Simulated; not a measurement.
**EuAg: single-point calculation (part 1 of 2)**

- system: EuAg (Pnma, 8 atoms in the cell)
- method: DFT r2SCAN, scalar-relativistic, plane waves, PAW, spin-polarised

The structure was built on a prototype by a generator; it need not be a known phase. Figures and captions count atoms from 1; the log counts them from 0 in places.

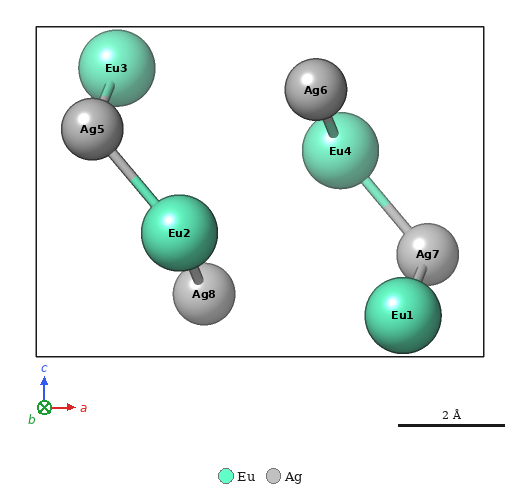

*The structure (ball-and-stick view of the cell of the calculation, along the b axis; atoms are numbered from 1 in the order of the input). An atom can appear more than once, as a periodic image.*

Near neighbours in the periodic cell (some may lie outside the picture): Eu has 3 Ag at 2.58 to 2.60 Å; Ag has 3 Eu at 2.58 to 2.60 Å.

## The input
```yaml
crystal:
  lattice:
    - [8.49016724, 0.0, 0.0]
    - [0.0, 4.55178029, 0.0]
    - [0.0, 0.0, 6.26217431]
  atoms:
    - { symbol: Eu, position: [0.82, 0.25, 0.125], spin: 7.0 }
    - { symbol: Eu, position: [0.32, 0.25, 0.375], spin: 7.0 }
    - { symbol: Eu, position: [0.18, 0.75, 0.875], spin: 7.0 }
    - { symbol: Eu, position: [0.68, 0.75, 0.625], spin: 7.0 }
    - { symbol: Ag, position: [0.125, 0.25, 0.69] }
    - { symbol: Ag, position: [0.625, 0.25, 0.81] }
    - { symbol: Ag, position: [0.875, 0.75, 0.31] }
    - { symbol: Ag, position: [0.375, 0.75, 0.19] }
basis:
  ecutwfc: 500
kpoints:
  mp_grid: { grid: [2, 4, 4] }
hamiltonian:
  xc: r2scan
scf:
  occupations: { method: gaussian, width: 0.1 }
  lower_state_search: "off"
output:
  forces: true
  stress: true
  eigenvalues: true
  populations: true
  hubbard: { sites: [{ species: Eu, l: f }] }
magnetization:
  spin_polarized: true
```

Hardware: 8 threads of Arm Neoverse V2, 24 GiB of memory available, shared host.

Launched with:
```bash
dft run input.yaml --threads 8 --pin off --max-ram 14336MiB --backend cpu --events-out ev --progress --plain --runs-dir out
```

## What the program printed
```
Eu: projections on atomic orbitals take those of the free atom [Kr 4d10] 4f7 5s2 5p6 5d0 6s2, of charge +0.00 (hamiltonian.pseudopotentials.projection_atoms); the dataset's partial waves leave at most 1.0e-3 of an orbital's norm unspanned inside its sphere
Engine: dft, aarch64-unknown-linux-gnu
Pseudopotentials: kind: paw
Pseudopotential: Eu, paw, valence charge 17, recommended cutoff 500 eV (meta_gga), Eu.paw
Pseudopotential: Ag, paw, valence charge 19, recommended cutoff 500 eV (meta_gga), Ag.paw
Functional definition: r2SCAN
  parameter k0 = 0.174
  parameter k1 = 0.065
  parameter a1 = 4.9479
  exchange = r2scan_x(k0 = k0, k1 = k1, a1 = a1)
  correlation = r2scan_c
Crystal: 8 atoms, lattice volume = 242.004 Å³
Basis set: ecut = 500 eV, 6129 PW (Γ), exchange–correlation on 256×144×192 points (64 copies of the dense FFT grid, shifted against one another)
Bands: 104, of which v1, the nominal top of the filled ones, is band 72 counted from 1 (71 counted from 0)
Symmetry: 8 space group operations
Space group: Pnma (ITA 62), of the structure as read, at distance tolerance 6.2e-5 Å
Magnetic group: BNS 62.441 (UNI 539), of the structure as read, at distance tolerance 6.2e-5 Å
k-points: 18 of 32
Non-local potential: Eu, projectors of the file, l = 0: 3, l = 1: 2, l = 2: 2, l = 3: 3
Non-local potential: Ag, projectors of the file, l = 0: 3, l = 1: 2, l = 2: 2, l = 3: 1
PAW form: soft (Blöchl's): semilocal exchange-correlation on the pseudo side does not see the compensation charge
PAW frozen core: Eu, regenerated for the run's functional (the file was generated under x = pbe(κ = 0.804, μ = 0.2195149727645171), c = pbe(β = 0.06672455060314922))
PAW frozen core: Ag, regenerated for the run's functional (the file was generated under x = pbe(κ = 0.804, μ = 0.2195149727645171), c = pbe(β = 0.06672455060314922))
PAW one-centre angular grid: Eu, 2702 points (default); XC on 160 Gauss nodes
PAW one-centre angular grid: Ag, 590 points (default); XC on 160 Gauss nodes
Initial density: superposition of atomic densities (chi_scale 0.1, normalization cell)
Starting moments: Σ|m| = 28 μB on 4 of 8 sites
Initial wavefunctions: pseudopotential atomic-orbital guess
Functional: x = r2scan, c = r2scan; τ floored in thin density (d = 2e-4 eV/Å³)
SCF iter   1: F=-65512.084651 eV  HF=-65517.804106 eV  |F-HF|=5.72e0  |Δ(HF+E_count)|=         —  Δρ=2.66e-1 (↑2.66e-1 ↓1.99e-1)  dr2=2.50e1  dr2_τ=1.13e0  dr2_m=1.18e2  M=31.722 μB ∫|m|=32.124 μB  β_m=1.00  ethr=3.10e-3  ⟨swp⟩=5.7  Hψ=12085  notcnv=0  defer=31
preconditioner: auto → Kerker (q_TF=auto, 2.502 Å⁻¹)  [metal: Δε(μ)=0.066 eV  Ē_g=9.665 eV  σ=0.100 eV  W_gap=0.34  n_scr=64 (ndim 8)  ℏωp=24.3 eV  f_vac=0.000  D(μ)=3.63/eV (n_scr^D=16)]
spin=Collinear: Kerker preconditioning applied to the charge; magnetization (m = ρ↑ − ρ↓) channel mixes plain (no charge-response kernel on spin).
SCF iter   2: F=-65524.228525 eV  HF=-65484.744944 eV  |F-HF|=3.95e1  |Δ(HF+E_count)|=    3.31e1  Δρ=5.24e-2 (↑5.24e-2 ↓2.63e-2)  dr2=5.27e0  dr2_τ=2.51e-1  dr2_m=2.88e0  M=31.194 μB ∫|m|=31.346 μB  β_m=1.00  ethr=3.10e-3  ⟨swp⟩=3.2  Hψ=8683  notcnv=0  defer=412  κ⁻¹=1.0e0(r=1)
SCF iter   3: F=-65526.835924 eV  HF=-65497.213870 eV  |F-HF|=2.96e1  |Δ(HF+E_count)|=    1.25e1  Δρ=7.95e-3 (↑7.95e-3 ↓5.93e-3)  dr2=5.02e-1  dr2_τ=1.48e-2  dr2_m=1.40e-2  M=30.634 μB ∫|m|=30.753 μB  β_m=0.30  ethr=3.10e-3  ⟨swp⟩=5.0  Hψ=7545  notcnv=0  defer=439  κ⁻¹=6.2e-3(r=2)
SCF iter   4: F=-65527.975844 eV  HF=-65512.787716 eV  |F-HF|=1.52e1  |Δ(HF+E_count)|=    1.56e1  Δρ=1.03e-2 (↑1.03e-2 ↓5.94e-3)  dr2=7.32e-1  dr2_τ=1.92e-2  dr2_m=3.66e-2  M=30.760 μB ∫|m|=30.867 μB  β_m=1.00  ethr=3.49e-4  ⟨swp⟩=2.9  Hψ=7209  notcnv=0  defer=430  κ⁻¹=5.9e-3(r=3)
SCF iter   5: F=-65528.904174 eV  HF=-65522.195357 eV  |F-HF|=6.71e0  |Δ(HF+E_count)|=    9.41e0  Δρ=5.06e-3 (↑4.35e-3 ↓5.06e-3)  dr2=2.78e-1  dr2_τ=1.10e-2  dr2_m=4.40e-3  M=30.611 μB ∫|m|=30.723 μB  β_m=1.00  ethr=3.49e-4  ⟨swp⟩=4.3  Hψ=7411  notcnv=0  defer=435  κ⁻¹=6.0e-4(r=4)
SCF iter   6: F=-65529.341785 eV  HF=-65525.865418 eV  |F-HF|=3.48e0  |Δ(HF+E_count)|=    3.67e0  Δρ=1.05e-2 (↑1.05e-2 ↓2.96e-3)  dr2=1.26e-1  dr2_τ=5.65e-3  dr2_m=8.86e-2  M=30.308 μB ∫|m|=30.423 μB  β_m=0.30  ethr=1.93e-4  ⟨swp⟩=4.6  Hψ=8217  notcnv=0  defer=442  κ⁻¹=5.7e-5(r=5)
SCF iter   7: F=-65529.585174 eV  HF=-65527.618339 eV  |F-HF|=1.97e0  |Δ(HF+E_count)|=    1.75e0  Δρ=3.66e-3 (↑3.66e-3 ↓3.31e-3)  dr2=1.20e-2  dr2_τ=2.95e-3  dr2_m=2.37e-2  M=30.402 μB ∫|m|=30.519 μB  β_m=1.00  ethr=8.76e-5  ⟨swp⟩=2.2  Hψ=6461  notcnv=0  defer=435  κ⁻¹=3.9e-5(r=6)
SCF iter   8: F=-65529.322410 eV  HF=-65528.902594 eV  |F-HF|=4.20e-1  |Δ(HF+E_count)|=    1.28e0  Δρ=1.23e-2 (↑1.23e-2 ↓1.28e-3)  dr2=3.16e-1  dr2_τ=1.83e-3  dr2_m=9.78e-2  M=30.154 μB ∫|m|=30.272 μB  β_m=0.30  ethr=8.33e-6  ⟨swp⟩=5.2  Hψ=9070  notcnv=0  defer=450  κ⁻¹=1.7e-5(r=7)
SCF iter   9: F=-65529.691015 eV  HF=-65529.293469 eV  |F-HF|=3.98e-1  |Δ(HF+E_count)|=   3.91e-1  Δρ=3.71e-3 (↑3.71e-3 ↓1.10e-3)  dr2=3.01e-2  dr2_τ=1.12e-3  dr2_m=7.69e-3  M=30.445 μB ∫|m|=30.568 μB  β_m=1.00  ethr=8.33e-6  ⟨swp⟩=3.7  Hψ=7363  notcnv=0  defer=447  κ⁻¹=2.5e-6(r=8)
SCF iter  10: F=-65529.667480 eV  HF=-65529.553416 eV  |F-HF|=1.14e-1  |Δ(HF+E_count)|=   2.60e-1  Δρ=5.33e-3 (↑5.33e-3 ↓1.12e-3)  dr2=7.85e-2  dr2_τ=4.33e-4  dr2_m=1.21e-2  M=30.491 μB ∫|m|=30.617 μB  β_m=1.00  ethr=8.33e-6  ⟨swp⟩=2.4  Hψ=6347  notcnv=0  defer=434  κ⁻¹=2.7e-6(r=8)
SCF iter  11: F=-65529.725154 eV  HF=-65529.667313 eV  |F-HF|=5.78e-2  |Δ(HF+E_count)|=   1.14e-1  Δρ=2.70e-3 (↑2.70e-3 ↓8.94e-4)  dr2=2.48e-2  dr2_τ=3.20e-4  dr2_m=2.96e-3  M=30.451 μB ∫|m|=30.576 μB  β_m=1.00  ethr=8.33e-6  ⟨swp⟩=2.9  Hψ=6448  notcnv=0  defer=437  κ⁻¹=5.2e-6(r=8)
SCF iter  12: F=-65529.740206 eV  HF=-65529.718312 eV  |F-HF|=2.19e-2  |Δ(HF+E_count)|=   5.10e-2  Δρ=1.72e-3 (↑1.72e-3 ↓5.75e-4)  dr2=9.76e-3  dr2_τ=1.21e-4  dr2_m=1.22e-3  M=30.432 μB ∫|m|=30.558 μB  β_m=1.20  ethr=8.33e-6  ⟨swp⟩=2.4  Hψ=5178  notcnv=0  defer=436
Mixer restart at iter 12: flushing history
spin-set hold released at iteration 12 (site moments contracting): the magnetisation degrees of freedom join the quasi-Newton model from the next iteration; the mixer history was flushed
SCF iter  13: F=-65529.748133 eV  HF=-65529.726221 eV  |F-HF|=2.19e-2  |Δ(HF+E_count)|=   7.91e-3  Δρ=1.48e-3 (↑1.48e-3 ↓9.54e-4)  dr2=5.12e-4  dr2_τ=7.85e-5  dr2_m=3.26e-3  M=30.392 μB ∫|m|=30.517 μB  β_m=1.20  ethr=6.78e-6  ⟨swp⟩=2.9  Hψ=5278  notcnv=0  defer=437  κ⁻¹=1.0e0(r=1)
SCF iter  14: F=-65529.750159 eV  HF=-65529.741934 eV  |F-HF|=8.23e-3  |Δ(HF+E_count)|=   1.57e-2  Δρ=2.01e-4 (↑1.35e-4 ↓2.01e-4)  dr2=1.55e-4  dr2_τ=2.55e-5  dr2_m=4.32e-5  M=30.403 μB ∫|m|=30.529 μB  β_m=1.20  ethr=3.55e-7  ⟨swp⟩=2.0  Hψ=5635  notcnv=0  defer=434  κ⁻¹=2.1e-2(r=2)
SCF iter  15: F=-65529.750719 eV  HF=-65529.748745 eV  |F-HF|=1.97e-3  |Δ(HF+E_count)|=   6.81e-3  Δρ=7.62e-5 (↑7.62e-5 ↓5.54e-5)  dr2=7.50e-5  dr2_τ=1.85e-6  dr2_m=8.21e-7  M=30.402 μB ∫|m|=30.527 μB  β_m=1.20  ethr=1.08e-7  ⟨swp⟩=2.0  Hψ=5513  notcnv=0  defer=434  κ⁻¹=1.0e-3(r=3)
SCF iter  16: F=-65529.751043 eV  HF=-65529.750712 eV  |F-HF|=3.31e-4  |Δ(HF+E_count)|=   1.97e-3  Δρ=8.47e-5 (↑8.47e-5 ↓4.02e-5)  dr2=2.64e-5  dr2_τ=3.39e-7  dr2_m=2.41e-6  M=30.397 μB ∫|m|=30.522 μB  β_m=1.20  ethr=5.21e-8  ⟨swp⟩=2.0  Hψ=5859  notcnv=0  defer=434  κ⁻¹=1.8e-4(r=4)
SCF iter  17: F=-65529.751049 eV  HF=-65529.750990 eV  |F-HF|=5.84e-5  |Δ(HF+E_count)|=   2.78e-4  Δρ=1.69e-4 (↑1.69e-4 ↓2.41e-5)  dr2=7.27e-5  dr2_τ=5.06e-8  dr2_m=1.28e-5  M=30.392 μB ∫|m|=30.517 μB  β_m=1.20  ethr=1.84e-8  ⟨swp⟩=3.0  Hψ=5848  notcnv=0  defer=434  κ⁻¹=1.6e-5(r=5)
SCF iter  18: F=-65529.751081 eV  HF=-65529.751088 eV  |F-HF|=6.64e-6  |Δ(HF+E_count)|=   9.77e-5  Δρ=6.17e-5 (↑6.17e-5 ↓1.36e-5)  dr2=1.31e-5  dr2_τ=1.73e-8  dr2_m=1.86e-6  M=30.394 μB ∫|m|=30.519 μB  β_m=1.20  ethr=1.84e-8  ⟨swp⟩=2.0  Hψ=5198  notcnv=0  defer=434  κ⁻¹=1.1e-5(r=6)
SCF iter  19: F=-65529.751085 eV  HF=-65529.751067 eV  |F-HF|=1.82e-5  |Δ(HF+E_count)|=   2.10e-5  Δρ=3.69e-5 (↑3.69e-5 ↓1.50e-5)  dr2=4.37e-6  dr2_τ=1.64e-8  dr2_m=3.85e-7  M=30.396 μB ∫|m|=30.521 μB  β_m=1.20  ethr=9.09e-9  ⟨swp⟩=2.0  Hψ=5232  notcnv=0  defer=434  κ⁻¹=3.0e-6(r=7)
SCF iter  20: F=-65529.751086 eV  HF=-65529.751061 eV  |F-HF|=2.44e-5  |Δ(HF+E_count)|=   5.60e-6  Δρ=3.27e-5 (↑3.27e-5 ↓4.83e-6)  dr2=1.84e-6  dr2_τ=1.85e-8  dr2_m=6.32e-7  M=30.396 μB ∫|m|=30.521 μB  β_m=1.20  ethr=3.04e-9  ⟨swp⟩=2.5  Hψ=5412  notcnv=0  defer=434  κ⁻¹=8.4e-7(r=8)
SCF iter  21: F=-65529.751086 eV  HF=-65529.751056 eV  |F-HF|=2.98e-5  |Δ(HF+E_count)|=   5.03e-6  Δρ=1.53e-5 (↑1.53e-5 ↓5.50e-6)  dr2=3.31e-7  dr2_τ=2.17e-8  dr2_m=2.08e-7  M=30.395 μB ∫|m|=30.520 μB  β_m=1.20  ethr=1.28e-9  ⟨swp⟩=2.0  Hψ=5384  notcnv=0  defer=434  κ⁻¹=5.3e-6(r=8)
SCF iter  22: F=-65529.751088 eV  HF=-65529.751080 eV  |F-HF|=7.29e-6  |Δ(HF+E_count)|=   2.42e-5  Δρ=5.61e-6 (↑5.61e-6 ↓3.23e-6)  dr2=7.20e-8  dr2_τ=5.35e-9  dr2_m=3.38e-8  M=30.395 μB ∫|m|=30.521 μB  β_m=1.20  ethr=6.94e-11  ⟨swp⟩=12.1  Hψ=20015  notcnv=0  κ⁻¹=4.4e-5(r=8)
SCF iter  23: F=-65529.751088 eV  HF=-65529.751088 eV  |F-HF|=5.88e-8  |Δ(HF+E_count)|=   7.88e-6  Δρ=1.22e-6 (↑1.12e-6 ↓1.22e-6)  dr2=1.55e-8  dr2_τ=1.35e-10  dr2_m=2.66e-10  M=30.396 μB ∫|m|=30.521 μB  ethr=5.00e-11  ⟨swp⟩=6.0  Hψ=13368  notcnv=0
SCF 1 converged in 23 iterations: F = -65529.751088 eV  dr2 = 1.55e-8
  greatest PAW one-centre occupation: 1.001 electrons in one spin orbital (limit 2), on the Ag atom at site 7 (counted from 0), in its partial waves of l = 1
```

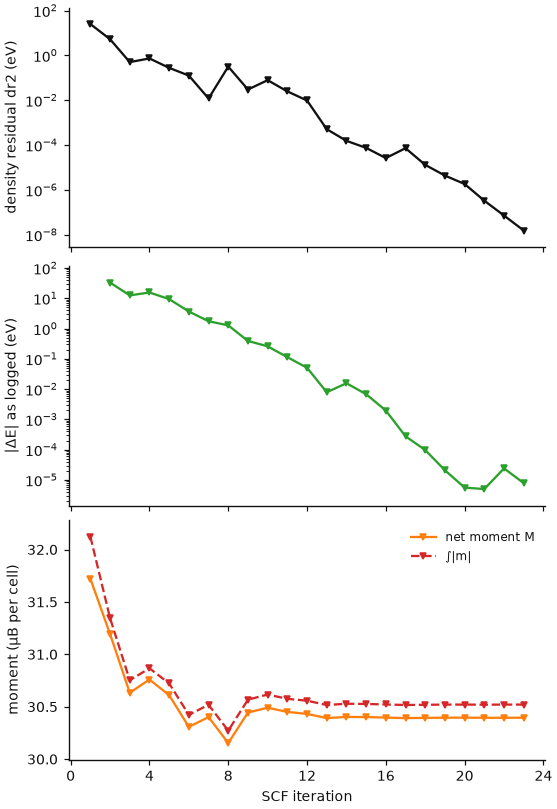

*Convergence of the self-consistent field: density residual dr2, size of the energy change and magnetic moment against the SCF iteration.*

The residual falls unevenly and jumps up by a factor of two or more 3 times on the way down. The net moment goes from 31.7 to 30.4 μB per cell.

```
this state was not tested for a lower state beside it, because the mixer in use, unlike msr1, does not test its closes by its own steps (another_mixer; see scf.mixing.algorithm and scf.lower_state_search)
SCF converged after 23 iterations
Magnetization: 30.3956 μB (87.1978 up, 56.8022 down)
Absolute magnetization: 30.5581 μB (∫|ρ↑−ρ↓|, with the PAW one-centre terms)
Spin contamination: 0.0741 ħ² per cell (⟨S²⟩ above its minimum at these occupations)
Per-site moments (μB) at R_I (Å): [(6.780006969898287, 1.0623012319661234), (6.780006969898287, 1.0623012319661238), (6.780006969898285, 1.0623012319661238), (6.780006969898289, 1.0623012319661238), (0.036719647830319516, 1.0623012319661238), (0.0367196478303196, 1.0623012319661234), (0.03671964783031999, 1.0623012319661238), (0.036719647830320876, 1.0623012319661238)]
Free energy (F): -65529.751088 eV
Harris-Foulkes:  -65529.751088 eV  (|F-HF|=5.88e-8)
Internal energy: -65529.716960 eV  (E = F + TS)
E sigma→0 (E₀):  -65529.734024 eV
Entropy (-TS):   -0.034128 eV (-4.266 meV/atom)
Fermi energy:    11.073910 eV
--- Per-component energies (eV) ---
  E_band       = -1659.913812
  E_kinetic    = 3549.932616
  E_local      = -21677.130635  (includes V_loc(G=0)·N_el)
  E_nonlocal   = 2206.314299
  E_hartree    = 9345.984391
  E_xc         = -1405.345039
  E_vxc        = -1970.121447  (∫ρ·V_xc dr)
  E_paw        = -41317.589960  (= ΣΔE_a)
  E_vpaw       = -2593.184478  (= ΣTr[D̂ρ^β])
  E_aug_tail   = 0.000235  (compensation charges beyond the density's cutoff)
  E_vtau       = 132.306679  (kinetic-family band-sum trace: ∫τ·v_τ [+ j·A + Jᵃ·Aᵃ] dr)
  E_ewald      = -16230.968598
  E_core_change = -0.914269  (= ΣΔE_core)
  E_smearing   = -0.034128  (= −TS)
  E_closure    = -0.000000  (closes the sum)
  Σ components = -65529.751088   (vs F -65529.751088, Δ=0.00e0)
```

Timing: the r2SCAN single point behind this (8 atoms in its input) needed 32 s of wall time on 8 threads of Arm Neoverse V2. The machine was shared, so the time is rough. The program was a development build.
